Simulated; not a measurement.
**CoPd: a trial structure relaxed**

Aim: relax CoPd from this start, CoSn type (P6/mmm, No. 191), and see where it ends.

Program: an electronic-structure code. Level of theory: DFT PBE, scalar-relativistic, plane waves, PAW. These are calculated values, not measurements.

**1. The structure to begin with**

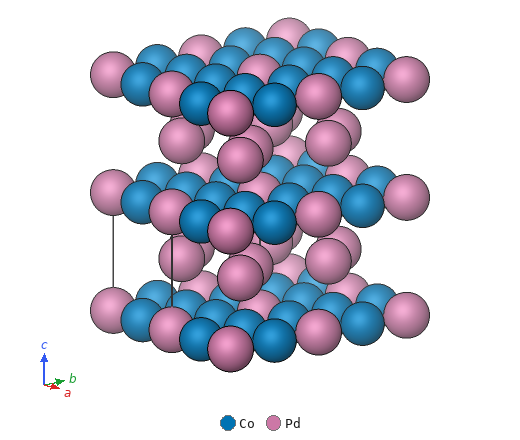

Start, viewed slightly off an axis; cobalt blue, palladium pink. 2×2×2 cells are drawn. Atoms on the faces are drawn again on the opposite ones.

Coordinates:

```
Co Pd
1.0
     4.83652    0.00000    0.00000
    -2.41826    4.18855    0.00000
     0.00000    0.00000    3.90219
Co Pd
3 3
Direct
  0.50000 0.00000 0.00000
  0.50000 0.50000 0.00000
  0.00000 0.50000 0.00000
  0.00000 0.00000 0.00000
  0.33333 0.66667 0.50000
  0.66667 0.33333 0.50000
```

**2. Quick check of gap, pressure and forces**

The input, input.yaml:

```yaml
crystal:
  lattice:
    - [4.8365171161, 0.0, 0.0]
    - [-2.4182585581, 4.1885466884, 0.0]
    - [0.0, 0.0, 3.902189946]
  atoms:
    - { symbol: Co, position: [0.5, 0.0, 0.0], spin: 3.0 }
    - { symbol: Co, position: [0.5, 0.5, 0.0], spin: 3.0 }
    - { symbol: Co, position: [0.0, 0.5, 0.0], spin: 3.0 }
    - { symbol: Pd, position: [0.0, 0.0, 0.0] }
    - { symbol: Pd, position: [0.3333333333, 0.6666666667, 0.5] }
    - { symbol: Pd, position: [0.6666666667, 0.3333333333, 0.5] }
basis:
  ecutwfc: 420
kpoints:
  mp_grid: { grid: [6, 6, 6] }
hamiltonian:
  xc: pbe
scf:
  occupations: { method: gaussian, width: 0.1 }
  lower_state_search: "off"
output:
  forces: true
  stress: true
  eigenvalues: true
  populations: true
magnetization:
  spin_polarized: true
```

Started as:

```
$ dft run input.yaml --threads 1 --pin off --max-ram 2560MiB --backend cpu --events-out ev --progress --plain --runs-dir out
```

What it wrote, shortened:

```text
Warning: RAYON_NUM_THREADS=1 ignored (pool sized by the plan → 1); use --threads N
[...]
Pseudopotentials: kind: paw
Pseudopotential: Co, paw, valence charge 17, recommended cutoff 420 eV (normal), Co.paw
Pseudopotential: Pd, paw, valence charge 18, recommended cutoff 420 eV (normal), Pd.paw
Functional definition: PBE
[...]
Crystal: 6 atoms, lattice volume = 79.050 Å³
Basis set: ecut = 420 eV, 1525 PW (Γ), exchange–correlation on 72×72×54 points (8 copies of the dense FFT grid, shifted against one another)
Bands: 69, of which v1, the nominal top of the filled ones, is band 53 counted from 1 (52 counted from 0)
Symmetry: 24 space group operations
Space group: P6/mmm (ITA 191), of the structure as read, at distance tolerance 4.3e-5 Å
[...]
  atom   3  Co     0.00000000     0.00000000     0.00000000
  atom   4  Pd     0.00000000     0.00000000     0.00000000
  atom   5  Pd     0.00000000     0.00000000    -0.00000000
  atom   6  Pd    -0.00000000    -0.00000000     0.00000000
[...]
--- Stress (GPa, compression-positive) ---
       26.357074       0.000000      -0.000000
        0.000000      26.357074      -0.000000
       -0.000000      -0.000000      44.228426
  P = ⅓ Tr σ = 32.3142 GPa (323.142 kbar)
--- Band table (eV; the first three rows and the last of 56) ---
[...]
--- Löwdin populations: 6 sites ---
  site symbol       q [e]    m [muB]
     0     Co     17.0790     1.7784
     1     Co     17.0790     1.7784
     2     Co     17.0790     1.7784
     3     Pd     17.3397     0.3919
     4     Pd     17.3127     0.4187
     5     Pd     17.3127     0.4187
  spilling = 0.017123 (of n_electrons = 105.000000)
```

Run time: 17 s. Hardware: 1 thread of Intel Xeon 6975P-C (Granite Rapids), shared host; peak memory 0.54 GiB.

By site:

| atom | moment in the atom's sphere (μB) | Löwdin electrons |
| --- | --- | --- |
| Co1 | 1.78 | 17.08 |
| Co2 | 1.78 | 17.08 |
| Co3 | 1.78 | 17.08 |
| Pd4 | 0.34 | 17.34 |
| Pd5 | 0.39 | 17.31 |
| Pd6 | 0.39 | 17.31 |

The Löwdin counts miss 1.80 of the 105 electrons, which the atomic orbitals do not span, so they are no charges.

From the probe: pressure 32.3 GPa, largest force 0.00 eV/Å, gap on this mesh none (metal). With stress or forces this large, a rough relaxation on a coarse mesh goes ahead of the careful one.

(Continued in part 2 of 4.)
